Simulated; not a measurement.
The input:

```
crystal:
  lattice:
    - [5.171368, 0.0, 0.0]
    - [-2.735391, -4.550224, 0.0]
    - [0.0, 0.0, 20.55822541]
  atoms:
    - { symbol: Ni, position: [0.120937, 0.098931, 0.45513395], spin: 2.0 }
    - { symbol: Ni, position: [0.564198, 0.598127, 0.46022751], spin: 2.0 }
    - { symbol: Hf, position: [0.127958, 0.615619, 0.41345981] }
    - { symbol: Hf, position: [0.864806, 0.673369, 0.58654019] }
    - { symbol: Hf, position: [0.575313, 0.084784, 0.4945325] }
    - { symbol: Hf, position: [0.24853, 0.477331, 0.57690186] }
kpoints:
  mp_grid: { grid: [4, 4, 1], shift: [0.5, 0.5, 0.0] }
magnetization:
  spin_polarized: true
scf:
  occupations: { method: fermi_dirac }
  lower_state_search: "off"
  max_iter: 200
hamiltonian:
  pseudopotentials: { kind: paw }
  xc: r2scan
efield:
  axis: 3
  dipole_correction: true
basis:
  ecutwfc: 500
  fft_grid_basis: typed
output:
  forces: true
  stress: true
  eigenvalues: true
  bader: true
  populations: true
  elf: true
  write_potential: true
  volumetric_format: npy
  dos:
    e_range: [-12, 8]
    de: 0.05
    projected: { site_lists: { Hf: [Hf], Ni: [Ni] } }
    method: { smearing: { sigma: 0.1, scheme: gaussian } }
  write_potential_components: true
checkpoint:
  read: saved_state
```

What does the potential across the slab give for the work function?

The work function is 3.74 eV at the right face and 3.11 eV at the left. The vacuum levels differ by 0.63 eV, so the slab carries a dipole along its normal. The outermost atoms are 3.6 Å apart, which leaves 17.0 Å of vacuum in a cell 20.6 Å high.

The atoms aren't at rest in this cell (largest force 2.4 eV/Å), so the relaxed material can differ. Spin-orbit coupling is left out, which matters for Hf.

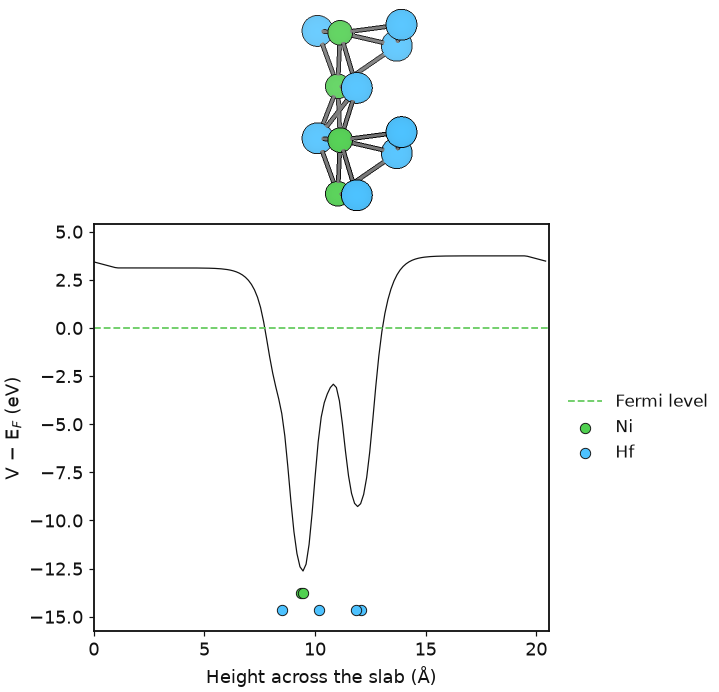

Plane-averaged electrostatic potential energy of an electron across the slab; circles at the bottom mark the heights of the atoms. The structure is drawn too.

The run behind this (6 atoms in its input) took 15 min of wall time on one thread (processor not recorded). The program was a development build.
